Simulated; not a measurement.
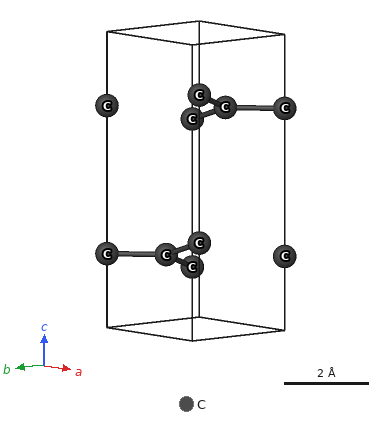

A ball-and-stick rendering, viewed from a general direction. One conventional unit cell is framed, with atoms on its boundary repeated.

The cell is given by a = 2.46 Å, b = 2.46 Å, c = 7.28 Å, α = 90.00°, β = 90.00°, γ = 120.00°.

Sticks join C–C up to 1.76 Å (cut-off distances).

> How many atoms count towards one cell?

4 (carbon), counting shared atoms by their share.

> Name the space group.

P6_3/mmc (No. 194), with C on 2b and C on 2c.

> What is the name of this structure type?

Graphite type.

> What is C bonded to?

Three C in a trigonal planar arrangement at about 1.4 Å.

> What extended units do the bonds make?

The bonds build C layers parallel to (001).

Its origin is a structure type known for this element. Earlier steps of the study may have refined or changed the cell and positions. It was the input of a calculation with the program.

Run time: the PBEsol single point behind this (4 atoms in its input) needed 26 s (wall time) on 4 threads (processor not recorded). The program was a development build.
